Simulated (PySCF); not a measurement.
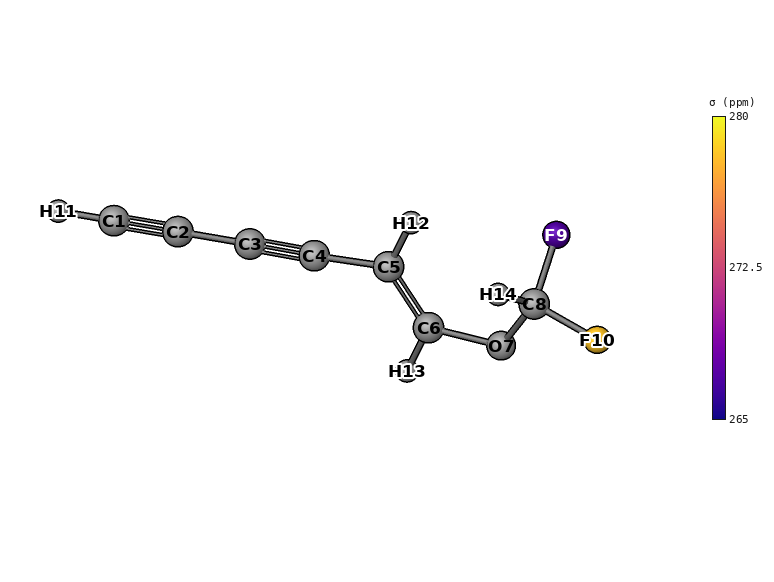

Atoms are coloured by their isotropic NMR shieldings (F only, the others grey). Geometry: an end point of a reaction path computed with GFN2-xTB. Properties computed with GIAO PBE0/pcSseg-1 NMR shielding, non-relativistic, gas phase (PySCF 2.14.0).

List the isotropic NMR shieldings of the F atoms.

```json
{"atom": "F9", "σ (ppm)": "267.1"}
{"atom": "F10", "σ (ppm)": "278.1"}
```

The PBE0/pcSseg-1 NMR shielding run behind this (14 atoms in its input) took 23 s (wall time) on one thread of Intel Xeon Platinum 8375C, with a peak memory of 0.85 GiB. The host was shared with other jobs, which can slow a run.
